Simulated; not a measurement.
# Dielectric response of SrTe (110) films, part 4 of 4

How well do thin rocksalt SrTe (110) films screen a perpendicular field?

Plane-wave DFT, PBEsol, built-in PAW.

So far, equivalent conductor thickness p/(ε₀AE) (Å): step 5 (response with the atoms held, 10 atoms, units 5) 10.7; step 8 (ions relaxed) 12.1; step 12 (16 atoms, units 8) 16.6.

**16. Response with the atoms held, 24 atoms, units 12**

This step: plane-wave DFT, PBEsol, built-in PAW; response to a field along the normal, atoms held.

Local field over the applied field, running mean. From the potentials at -0.1 and 0.1 V/Å; running mean over 2.355 Å, taken twice. The local field over applied field by z:

| z (Å) | local field over applied field |
| --- | --- |
| 6 | 0.911 |
| 8 | 0.460 |
| 10 | 0.131 |
| 12 | 0.166 |
| 14 | 0.159 |
| 16 | 0.160 |
| 18 | 0.162 |
| 20 | 0.161 |
| 22 | 0.162 |
| 24 | 0.161 |
| 26 | 0.162 |
| 28 | 0.159 |
| 30 | 0.160 |
| 32 | 0.165 |
| 34 | 0.135 |
| 36 | 0.488 |
| 38 | 0.921 |

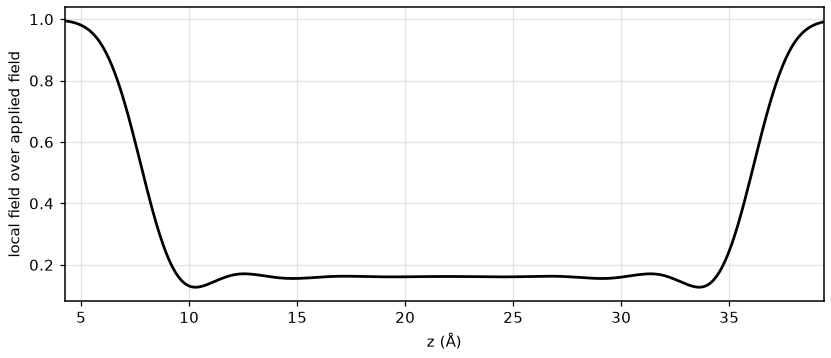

Local field over applied field against z.

The induced dipole is that of a conductor 24.37 Å thick.

**17. Field on, atoms free, 24 atoms, units 12, field 0.05 V/Å**

This step: plane-wave DFT, PBEsol, built-in PAW.

The same pair of relaxations in the field for this thickness.

input.yaml

```yaml
crystal:
  lattice:
    - [4.70933116, 0.0, 0.0]
    - [0.0, 6.66, 0.0]
    - [0.0, 0.0, 43.9013213949]
  atoms:
    - { symbol: Sr, position: [0.5, 0.5, 0.2137668869] }
    - { symbol: Te, position: [0.5, 0.0, 0.2078449814] }
    - { symbol: Sr, position: [0.0, 0.0, 0.2591419271] }
    - { symbol: Te, position: [0.0, 0.5, 0.2624691855] }
    - { symbol: Sr, position: [0.5, 0.5, 0.3161215681] }
    - { symbol: Te, position: [0.5, 0.0, 0.314325763] }
    - { symbol: Sr, position: [0.0, 0.0, 0.367031399] }
    - { symbol: Te, position: [0.0, 0.5, 0.3680518382] }
    - { symbol: Sr, position: [0.5, 0.5, 0.4210262841] }
    - { symbol: Te, position: [0.5, 0.0, 0.4204041904] }
    - { symbol: Sr, position: [0.0, 0.0, 0.4732515024] }
    - { symbol: Te, position: [0.0, 0.5, 0.4737290918] }
    - { symbol: Sr, position: [0.5, 0.5, 0.5267485012] }
    - { symbol: Te, position: [0.5, 0.0, 0.5262709068] }
    - { symbol: Sr, position: [0.0, 0.0, 0.5789737192] }
    - { symbol: Te, position: [0.0, 0.5, 0.5795958082] }
    - { symbol: Sr, position: [0.5, 0.5, 0.6329686026] }
    - { symbol: Te, position: [0.5, 0.0, 0.6319481576] }
    - { symbol: Sr, position: [0.0, 0.0, 0.6838784326] }
    - { symbol: Te, position: [0.0, 0.5, 0.6856742301] }
    - { symbol: Sr, position: [0.5, 0.5, 0.7408580773] }
    - { symbol: Te, position: [0.5, 0.0, 0.7375308107] }
    - { symbol: Sr, position: [0.0, 0.0, 0.7862331162] }
    - { symbol: Te, position: [0.0, 0.5, 0.7921550195] }
kpoints:
  mp_grid: { grid: [6, 4, 1] }
hamiltonian:
  xc: pbesol
scf:
  occupations: { method: fixed }
  convergence: { dr2_threshold: 1.0e-10 }
efield:
  axis: 3
  dipole_correction: true
  ramp_position: 0.97
  ramp_width: 0.06
  amplitude: 0.05
relax:
  f_tol: 0.0006
  max_steps: 70
output:
  write_potential: true
  write_density: true
  volumetric_format: npy
```

Started as:

```
$ dft run input.yaml --threads 4 --pin off --max-ram 12288MiB --backend cpu --events-out ev --progress --plain --runs-dir out
```

Numbers of over 12 decimals in the logs are rounded to 6 here.

The program printed:

```text
[...]
Crystal: 24 atoms, lattice volume = 1376.927 Å³
Basis set: ecut = 420 eV, 26927 PW (Γ), exchange–correlation on 64×90×600 points (8 copies of the dense FFT grid, shifted against one another)
Bands: 188, of which v1, the nominal top of the filled ones, is band 156 counted from 1 (155 counted from 0)
Symmetry: 4 space group operations
k-points: 12 of 24
[...]
- { symbol: Te, position: [0.0, 0.5, 0.579540] }
    - { symbol: Sr, position: [0.5, 0.5, 0.632996] }
    - { symbol: Te, position: [0.5, 0.0, 0.631938] }
    - { symbol: Sr, position: [0.0, 0.0, 0.683980] }
    - { symbol: Te, position: [0.0, 0.5, 0.685603] }
    - { symbol: Sr, position: [0.5, 0.5, 0.740861] }
    - { symbol: Te, position: [0.5, 0.0, 0.737572] }
    - { symbol: Sr, position: [0.0, 0.0, 0.786358] }
    - { symbol: Te, position: [0.0, 0.5, 0.792036] }
[key lines of the parts left out:]
SCF converged after 5 iterations
Free energy (F): -124764.006245 eV
Fermi energy:    3.020246 eV
Dipole field:    D = 0.030545 V/Å  (p = 0.232431 e·Å, saw-weighted, corrected)
```

It took 8.8 min on 4 threads of Arm Neoverse V1, shared host; peak memory 5.2 GiB.

Step by step:

| step | energy less that of the first step (eV) | largest force component (eV/Å) |
| --- | --- | --- |
| 1 | 0.0000 | 0.0215 |
| 2 | -0.0003 | 0.0147 |
| 3 | -0.0005 | 0.0008 |
| 4 | -0.0005 | 0.0003 |

Forces are held to the 4 operations that the run works with; a distortion that breaks them can't arise in this run.

The relaxed structure:

```xyz
24
Lattice="4.7093 0.0000 0.0000 0.0000 6.6600 0.0000 0.0000 0.0000 43.9013" Properties=species:S:1:pos:R:3
Sr    2.3547    3.3300    9.3889
Te    2.3547    0.0000    9.1182
Sr    0.0000    0.0000   11.3754
Te    0.0000    3.3300   11.5230
Sr    2.3547    3.3300   13.8807
Te    2.3547    0.0000   13.7953
Sr    0.0000    0.0000   16.1141
Te    0.0000    3.3300   16.1568
Sr    2.3547    3.3300   18.4863
Te    2.3547    0.0000   18.4540
Sr    0.0000    0.0000   20.7787
Te    0.0000    3.3300   20.7955
Sr    2.3547    3.3300   23.1264
Te    2.3547    0.0000   23.1024
Sr    0.0000    0.0000   25.4201
Te    0.0000    3.3300   25.4426
Sr    2.3547    3.3300   27.7894
Te    2.3547    0.0000   27.7429
Sr    0.0000    0.0000   30.0276
Te    0.0000    3.3300   30.0989
Sr    2.3547    3.3300   32.5248
Te    2.3547    0.0000   32.3804
Sr    0.0000    0.0000   34.5221
Te    0.0000    3.3300   34.7714
```

The relaxation took 4 steps and lowered the energy by 5.4e-4 eV; the largest force on the free atoms ends at 2.8e-4 eV/Å.

The dipole is 0.232 e·Å, and the gap on the mesh 1.299 eV.

**18. Field on, atoms free, 24 atoms, units 12, field -0.05 V/Å**

The opposite sign, again from the field-free geometry; the difference of the two cancels what relaxes without a field.

input.yaml: that of step 17 with these lines changed.

```diff
@@ -42,3 +42,3 @@
   ramp_width: 0.06
-  amplitude: 0.05
+  amplitude: -0.05
 relax:
```

The program printed:

```text
[...]
Crystal: 24 atoms, lattice volume = 1376.927 Å³
Basis set: ecut = 420 eV, 26927 PW (Γ), exchange–correlation on 64×90×600 points (8 copies of the dense FFT grid, shifted against one another)
Bands: 188, of which v1, the nominal top of the filled ones, is band 156 counted from 1 (155 counted from 0)
Symmetry: 4 space group operations
k-points: 12 of 24
[...]
- { symbol: Te, position: [0.0, 0.5, 0.579649] }
    - { symbol: Sr, position: [0.5, 0.5, 0.632946] }
    - { symbol: Te, position: [0.5, 0.0, 0.631974] }
    - { symbol: Sr, position: [0.0, 0.0, 0.683820] }
    - { symbol: Te, position: [0.0, 0.5, 0.685767] }
    - { symbol: Sr, position: [0.5, 0.5, 0.740888] }
    - { symbol: Te, position: [0.5, 0.0, 0.737526] }
    - { symbol: Sr, position: [0.0, 0.0, 0.786137] }
    - { symbol: Te, position: [0.0, 0.5, 0.792302] }
[key lines of the parts left out:]
SCF converged after 5 iterations
Free energy (F): -124764.006245 eV
Fermi energy:    3.020245 eV
Dipole field:    D = -0.030545 V/Å  (p = -0.232430 e·Å, saw-weighted, corrected)
```

Wall time 8.4 min (4 threads); peak memory 5.2 GiB.

Relaxation path:

| step | energy less that of the first step (eV) | largest force component (eV/Å) |
| --- | --- | --- |
| 1 | 0.0000 | 0.0215 |
| 2 | -0.0003 | 0.0147 |
| 3 | -0.0005 | 0.0008 |
| 4 | -0.0005 | 0.0003 |

Forces are held to the 4 operations that the run works with; a distortion that breaks them can't arise in this run.

The relaxed structure:

```cif
data_structure
_symmetry_space_group_name_H-M 'P 1'
_symmetry_Int_Tables_number 1
_cell_length_a 4.7093
_cell_length_b 6.6600
_cell_length_c 43.9013
_cell_angle_alpha 90.000
_cell_angle_beta 90.000
_cell_angle_gamma 90.000
_cell_volume 1376.93
loop_
_atom_site_label
_atom_site_type_symbol
_atom_site_fract_x
_atom_site_fract_y
_atom_site_fract_z
_atom_site_occupancy
Sr1 Sr 0.50000 0.50000 0.21364 1
Te2 Te 0.50000 0.00000 0.20796 1
Sr3 Sr 0.00000 0.00000 0.25914 1
Te4 Te 0.00000 0.50000 0.26243 1
Sr5 Sr 0.50000 0.50000 0.31602 1
Te6 Te 0.50000 0.00000 0.31440 1
Sr7 Sr 0.00000 0.00000 0.36700 1
Te8 Te 0.00000 0.50000 0.36806 1
Sr9 Sr 0.50000 0.50000 0.42097 1
Te10 Te 0.50000 0.00000 0.42046 1
Sr11 Sr 0.00000 0.00000 0.47322 1
Te12 Te 0.00000 0.50000 0.47376 1
Sr13 Sr 0.50000 0.50000 0.52670 1
Te14 Te 0.50000 0.00000 0.52631 1
Sr15 Sr 0.00000 0.00000 0.57891 1
Te16 Te 0.00000 0.50000 0.57965 1
Sr17 Sr 0.50000 0.50000 0.63295 1
Te18 Te 0.50000 0.00000 0.63197 1
Sr19 Sr 0.00000 0.00000 0.68382 1
Te20 Te 0.00000 0.50000 0.68577 1
Sr21 Sr 0.50000 0.50000 0.74089 1
Te22 Te 0.50000 0.00000 0.73753 1
Sr23 Sr 0.00000 0.00000 0.78614 1
Te24 Te 0.00000 0.50000 0.79230 1
```

The relaxation took 4 steps and lowered the energy by 5.4e-4 eV; the largest force on the free atoms ends at 2.8e-4 eV/Å.

The dipole is -0.232 e·Å, and the gap on the mesh 1.299 eV.

**19. Response with the atoms relaxed, 24 atoms, units 12**

This step: plane-wave DFT, PBEsol, built-in PAW; response to a field along the normal, atoms relaxed.

This step gave:

- equivalent conductor thickness p/(ε₀AE): 26.82 Å
- inner field over outer field: 0.1021
- local ε in the middle: 9.792

The local field over applied field oscillates, so the rows of the table below give means over windows of 4.76 Å about each position, cut where the curve ends. Its maxima inside the range that stand out by 2 % of the span (Å: value): 11.6: 0.336, 16.2: 0.191, 21.1: 0.106, 27.7: 0.191, 32.3: 0.336. Its minima: 9.4: -0.171, 13.9: -0.0882, 18.6: 0.0302, 25.3: 0.0302, 30.0: -0.0882, 34.5: -0.171.

Local field over the applied field, running mean. From the potentials at -0.05 and 0.05 V/Å; running mean over 2.355 Å, taken twice. Local field over applied field against z; means over each step:

| z (Å) | local field over applied field |
| --- | --- |
| 6.62 | 0.689 |
| 11.38 | 0.0773 |
| 16.14 | 0.0785 |
| 20.90 | 0.0872 |
| 25.66 | 0.0946 |
| 30.42 | 0.106 |
| 35.18 | 0.260 |

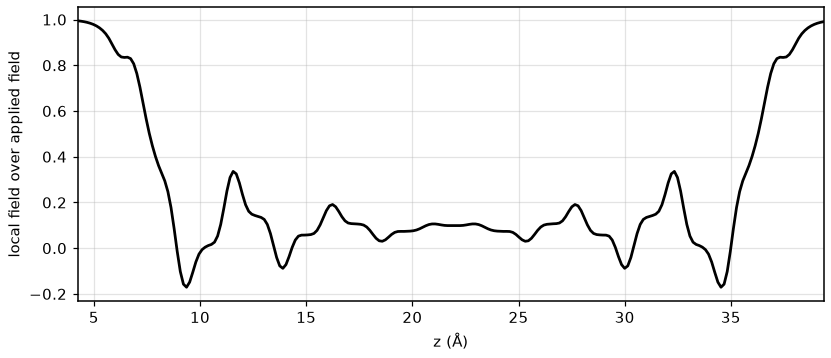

Local field over applied field against z.

The induced dipole is that of a conductor 26.82 Å thick.

**20. Electronic ε from the series**

This step: plane-wave DFT, PBEsol, built-in PAW; permittivity from the thickness series, atoms held.

Each added layer adds t(1 − 1/ε) to the dipole term, so the slope against thickness gives ε without a choice of where the film ends.

Numbers from this step:

| Item | Value |
| --- | --- |
| slope | 0.8367 |
| intercept of the fit | 2.898 Å |
| ε of the interior | 6.124 |

The equivalent conductor thickness by distance between the outer atoms:

| distance between the outer atoms (Å) | equivalent conductor thickness (Å) |
| --- | --- |
| 9.38 | 10.7 |
| 16.36 | 16.6 |
| 25.65 | 24.4 |

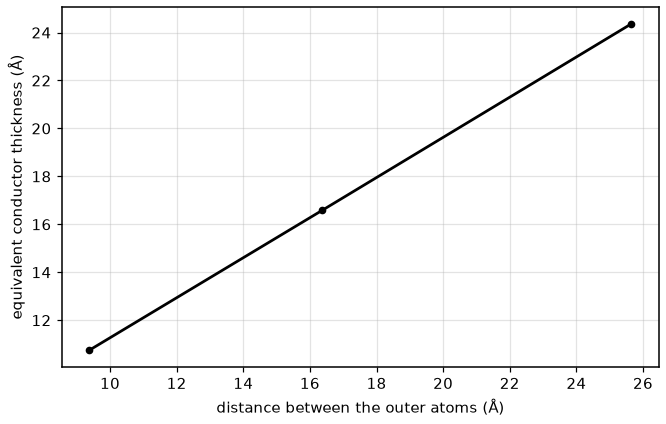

Equivalent conductor thickness against distance between the outer atoms.

By hand, from the thinnest and the thickest film: slope = (24.365 − 10.748) / (25.652 − 9.376) = 0.837, so ε = 1/(1 − 0.837) = 6.12.

**21. Static ε from the series**

This step: plane-wave DFT, PBEsol, built-in PAW; permittivity from the thickness series, atoms relaxed.

The same fit for the relaxed films. The nearer its slope lies to 1, the more ε hangs on small errors.

Numbers from this step:

| Item | Value |
| --- | --- |
| slope | 0.9013 |
| intercept of the fit | 3.698 Å |
| ε of the interior | 10.13 |

The equivalent conductor thickness by distance between the outer atoms:

| distance between the outer atoms (Å) | equivalent conductor thickness (Å) |
| --- | --- |
| 9.38 | 12.1 |
| 25.65 | 26.8 |

By hand, from the thinnest and the thickest film: slope = (26.820 − 12.147) / (25.653 − 9.375) = 0.901, so ε = 1/(1 − 0.901) = 10.1. One nm of such a film has the capacitance of 3.9/10.1 = 0.38 nm of SiO₂ (its equivalent oxide thickness).

**22. The same run with other settings: crystal.symmetry = {"detect": false}**

This step: plane-wave DFT, PBEsol, built-in PAW.

System of this step: SrTe (110), 5 units. The cell holds 10 atoms: 5 Sr and 5 Te. Its edges and angles: a = 4.709 Å, b = 6.660 Å, c = 27.419 Å, α = 90.0°, β = 90.0°, γ = 90.0°. It derives from SrTe (rocksalt SrTe). Vacuum lies along c.

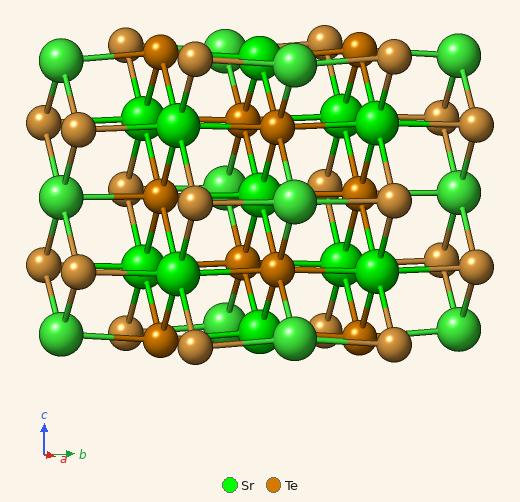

The cell of this step (strontium green, tellurium orange). Some periodic images of atoms are drawn too.

A run with a changed input: it repeats the earlier run at 0.1 V/Å, 5 units with crystal.symmetry to detect: false.

input.yaml, the sections that differ from step 18:

```yaml
crystal:
  lattice:
    - [4.70933116, 0.0, 0.0]
    - [0.0, 6.66, 0.0]
    - [0.0, 0.0, 27.4186623254]
  atoms:
    - { symbol: Sr, position: [0.5, 0.5, 0.3375054645] }
    - { symbol: Te, position: [0.5, 0.0, 0.3290250264] }
    - { symbol: Sr, position: [0.0, 0.0, 0.4118836919] }
    - { symbol: Te, position: [0.0, 0.5, 0.4155896997] }
    - { symbol: Sr, position: [0.5, 0.5, 0.5000000058] }
    - { symbol: Te, position: [0.5, 0.0, 0.4999999993] }
    - { symbol: Sr, position: [0.0, 0.0, 0.588116311] }
    - { symbol: Te, position: [0.0, 0.5, 0.5844102996] }
    - { symbol: Sr, position: [0.5, 0.5, 0.6624945291] }
    - { symbol: Te, position: [0.5, 0.0, 0.6709749726] }
  symmetry: { detect: false }
efield:
  axis: 3
  dipole_correction: true
  ramp_position: 0.97
  ramp_width: 0.06
  amplitude: 0.1
# kpoints, hamiltonian, scf, output: as in step 18
# relax: removed
```

The program printed:

```text
[...]
Crystal: 10 atoms, lattice volume = 859.963 Å³
Basis set: ecut = 420 eV, 16807 PW (Γ)
Bands: 78, of which v1, the nominal top of the filled ones, is band 65 counted from 1 (64 counted from 0)
Symmetry: 1 space group operations
k-points: 14 of 24 (time reversal used)
[...]
SCF iter   1: F=—  HF=-51985.307964 eV  |F-HF|=—  |Δ(HF+E_count)|=         —  Δρ=1.34e-2  dr2=6.16e0  ethr=3.10e-3  p=0.210 e·Å  D=4.41e-2 V/Å  ΔV_dip=-1.21 eV  dr2_dipole=2.72e-3  V_vac-E_F(+/−)=7.63/6.33 eV  ⟨swp⟩=8.4  Hψ=4524  notcnv=0  defer=140
[...]
SCF iter  14: F=-51983.510035 eV  HF=-51983.510035 eV  |F-HF|=1.38e-10  |Δ(HF+E_count)|=  1.96e-10  Δρ=3.24e-8  dr2=1.01e-11  ethr=1.00e-12  p=0.186 e·Å  D=3.92e-2 V/Å  ΔV_dip=-1.07 eV  dr2_dipole=1.51e-14  V_vac-E_F(+/−)=4.73/3.30 eV  ⟨swp⟩=2.8  Hψ=2089  notcnv=0
SCF 1 converged in 14 iterations: F = -51983.510035 eV  dr2 = 1.01e-11
[...]
SCF converged after 14 iterations
[...]
Free energy (F): -51983.510035 eV
[...]
Internal energy: -51983.510035 eV  (E = F + TS)
E sigma→0 (E₀):  -51983.510035 eV
Fermi energy:    0.740899 eV
Dipole field:    D = 0.039200 V/Å  (p = 0.186299 e·Å, saw-weighted, corrected)
Work function:   not extracted (applied field tilts the vacuum); planar V_es + V_field profile in the machine report
[...]
--- Band table (eV; the first three rows and the last of 14) ---
  k-point 0: bands = [... 61 lower, 0.1669, 0.3163, 0.5387, 0.7409, 2.1030, 2.4296, 2.9003, 3.2516, ... 9 higher]
  k-point 1: bands = [... 61 lower, -0.1551, 0.2687, 0.4643, 0.6450, 2.1921, 2.7207, 3.0187, 3.2592, ... 9 higher]
  k-point 2: bands = [... 61 lower, -0.1874, 0.2209, 0.3964, 0.5636, 2.2663, 2.8939, 3.1380, 3.2806, ... 9 higher]
  k-point 13: bands = [... 61 lower, -0.5344, -0.3902, -0.1331, 0.0407, 3.0513, 3.2446, 3.8971, 3.9641, ... 9 higher]
```

Wall time 47 s (4 threads); peak memory 2 GiB; 3 min of CPU time.

Numbers from this step:

```
gap on the k-mesh       : 1.362 eV
dipole along the normal : 0.1863 e·Å
```

| quantity | this run | earlier run | difference |
| --- | --- | --- | --- |
| dipole along the normal (e·Å) | 0.1863 | 0.1863 | 1.1e-7 |
| gap on the k-mesh (eV) | 1.362 | 1.362 | -5.8e-8 |

Nothing in the table moves by 0.01 in its unit (for the dipole 0.5 % and 5e-5 e·Å).

**23. Varying the input**

Another changed input: it repeats the earlier run at 0.1 V/Å, 5 units with scf.eigensolver.kind to davidson and basis.precision to f64.

input.yaml: that of step 22 with these lines changed.

```diff
@@ -16,3 +16,2 @@
     - { symbol: Te, position: [0.5, 0.0, 0.6709749726] }
-  symmetry: { detect: false }
 kpoints:
@@ -24,2 +23,3 @@
   convergence: { dr2_threshold: 1.0e-10 }
+  eigensolver: { kind: davidson }
 efield:
@@ -34 +34,3 @@
   volumetric_format: npy
+basis:
+  precision: f64
```

The program printed:

```text
[...]
davidson cushion auto → on  (no smearing: the cushion is to keep the highest requested band from converging to the state above it; pin scf.eigensolver.cushion to override)
Crystal: 10 atoms, lattice volume = 859.963 Å³
Basis set: ecut = 420 eV, 16807 PW (Γ)
Bands: 78, of which v1, the nominal top of the filled ones, is band 65 counted from 1 (64 counted from 0)
Symmetry: 4 space group operations
k-points: 12 of 24
[...]
SCF iter  14: F=-51983.510035 eV  HF=-51983.510035 eV  |F-HF|=1.31e-10  |Δ(HF+E_count)|=  3.35e-10  Δρ=5.49e-8  dr2=2.86e-11  ethr=1.47e-12 (applied; sched 1.00e-12)  p=0.186 e·Å  D=3.92e-2 V/Å  ΔV_dip=-1.07 eV  dr2_dipole=1.12e-13  V_vac-E_F(+/−)=4.73/3.30 eV  ⟨swp⟩=3.9  Hψ=2219  notcnv=0
SCF 1 converged in 14 iterations: F = -51983.510035 eV  dr2 = 2.86e-11
[...]
SCF converged after 14 iterations
[...]
Free energy (F): -51983.510035 eV
[...]
Internal energy: -51983.510035 eV  (E = F + TS)
E sigma→0 (E₀):  -51983.510035 eV
Fermi energy:    0.740898 eV
Dipole field:    D = 0.039200 V/Å  (p = 0.186298 e·Å, saw-weighted, corrected)
Work function:   not extracted (applied field tilts the vacuum); planar V_es + V_field profile in the machine report
[...]
--- Band table (eV; the first three rows and the last of 12) ---
  k-point 0: bands = [... 61 lower, 0.1669, 0.3163, 0.5387, 0.7409, 2.1030, 2.4296, 2.9003, 3.2516, ... 9 higher]
  k-point 1: bands = [... 61 lower, -0.1551, 0.2687, 0.4643, 0.6450, 2.1921, 2.7207, 3.0187, 3.2592, ... 9 higher]
  k-point 2: bands = [... 61 lower, -0.1874, 0.2209, 0.3964, 0.5636, 2.2663, 2.8939, 3.1380, 3.2806, ... 9 higher]
  k-point 11: bands = [... 61 lower, -0.5344, -0.3902, -0.1331, 0.0407, 3.0513, 3.2446, 3.8971, 3.9641, ... 9 higher]
```

It took 69 s on 4 threads; peak memory 2 GiB.

| quantity | this run | earlier run | difference |
| --- | --- | --- | --- |
| dipole along the normal (e·Å) | 0.1863 | 0.1863 | -3.1e-7 |
| gap on the k-mesh (eV) | 1.362 | 1.362 | 5.9e-7 |

Nothing in the table moves by 0.01 in its unit (for the dipole 0.5 % and 5e-5 e·Å).

**24. Results**

```json
{
 "electronic ε from the thickness series": "6.12",
 "static ε from the thickness series": "10.1",
 "local electronic ε, middle of 12 units": "6.18"
}
```

What this shows: The films give an electronic ε of 6.12 and a static ε of 10.1. The slope of the series and the field inside the thickest film give 6.12 and 6.18, in agreement. Ions raise ε from 6.12 to 10.1. The static value rests on two thicknesses alone. The in-plane lattice constants are held at typed bulk values. Semilocal functionals tend to overestimate the electronic ε a little.

[Logs are printed without paths, hosts, clocks, repeated set-up lines and the standing remarks that a program may print on its own settings, such as how far it seeks lower states.]

[Hosts, paths, dates, database ids (printed as entryN), source tags and the programs' standing remarks are cut or masked in the printed files.]

[Maps of the electrostatic potential energy from the program leave out the sawtooth potential of an applied field or a dipole correction, so their vacuum need not be flat; planar profiles and work functions include it.]
